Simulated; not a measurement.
# ClH₃Sn···HF···HF: what the fields show

Input

```
crystal:
  periodic: [false, false, false]
  atoms:
    - { symbol: Sn, position_ang: [-1.1916, -0.898, -0.0324] }
    - { symbol: Cl, position_ang: [1.537, -1.003, 0.663] }
    - { symbol: H, position_ang: [-0.7613, -2.2784, -0.9506] }
    - { symbol: H, position_ang: [-1.3265, -0.9275, 1.6669] }
    - { symbol: H, position_ang: [-2.538, -0.1294, -0.7354] }
    - { symbol: H, position_ang: [0.748, 1.6298, -0.4066] }
    - { symbol: F, position_ang: [-0.2993, 1.1421, -0.7136] }
    - { symbol: H, position_ang: [1.9932, 0.6701, 0.4453] }
    - { symbol: F, position_ang: [1.8384, 1.7944, 0.0632] }
basis:
  gaussian: { orbitals: def2-SVP }
hamiltonian:
  xc: revpbe
  dispersion: d4
relax:
  f_tol: 0.15
  max_steps: 25
  restrain:
    - { distance: [0, 6], at: 3.26, k: 30.0 }
    - { distance: [5, 8], at: 2.18, k: 30.0 }
    - { distance: [7, 1], at: 2.63, k: 30.0 }
    - { distance: [0, 1], at: 2.41, k: 30.0 }
    - { distance: [5, 6], at: 0.88, k: 30.0 }
    - { distance: [7, 8], at: 0.88, k: 30.0 }
output:
  orbitals: {}
```

Command:

```sh
dft run input.yaml --threads 2 --pin off --max-ram 3072MiB --backend cpu --events-out ev --progress --plain --runs-dir out
```

The fields are those of the run's last geometry, not of the input's.

Core potentials replace the inner electrons of Sn; not at a stationary point (largest force 1.4 eV/Å).

All numbers below come from RKS revPBE-D4/def2-SVP.

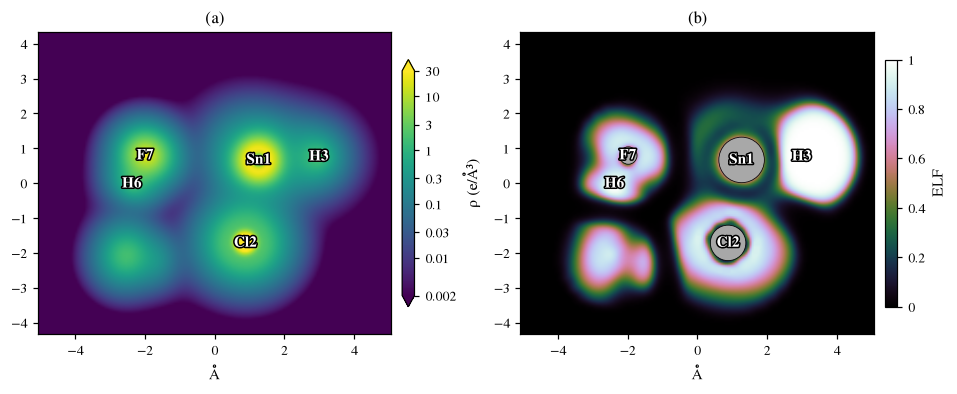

Figure 1. (a) electron density; (b) electron localisation function on the plane of atoms Cl2, Sn1 and H3. Grey discs cover the atomic cores in the ELF map.

> Describe what can be read from this map.

- The plane passes through Sn, Cl, H and F nuclei.
- Sn–Cl (2.41 Å): ρ at the midpoint is about 0.47 e/Å³; the ELF peaks at about 0.85 in the valence shell of Cl, 0.9 Å from its nucleus, and drops to about 0.15 between the two atoms.
- F–H (0.92 Å): ρ at the midpoint is about 4.7 e/Å³; the ELF climbs to about 1 towards the hydrogen, as it does in any bond to H (a covalent bond by its length).
- Sn–H (1.73 Å): ρ at the midpoint is about 1.1 e/Å³; the ELF climbs to about 1 towards the hydrogen.
- The ELF also peaks beside Cl2, F9 and F7, away from the bonds: lone-pair regions.

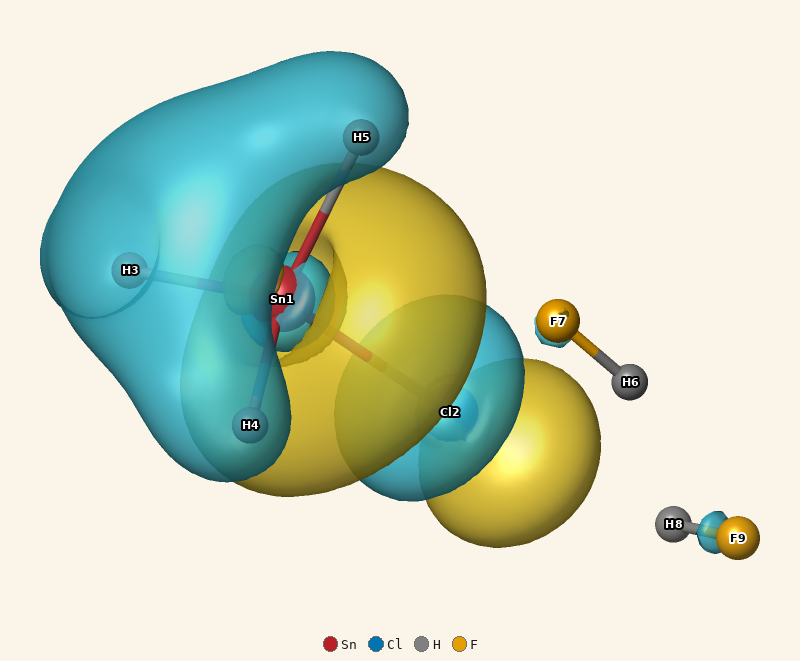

Figure 2. The LUMO at ±0.1 Å⁻³ᐟ² (yellow and cyan are the two phases), seen at an oblique angle.

> Where does this orbital lie, and at what energy?

Its weight (Hirshfeld) is mainly on Sn1 (about 55 %) and Cl2 (about 25 %). Its energy is −1.82 eV.

Run time: the revPBE-D4/def2-SVP relaxation behind this (9 atoms in its input) took 35 s (wall time) on 2 threads of Arm Neoverse V1, with a peak memory of 0.13 GiB. The host was shared with other jobs. The program was a development build.
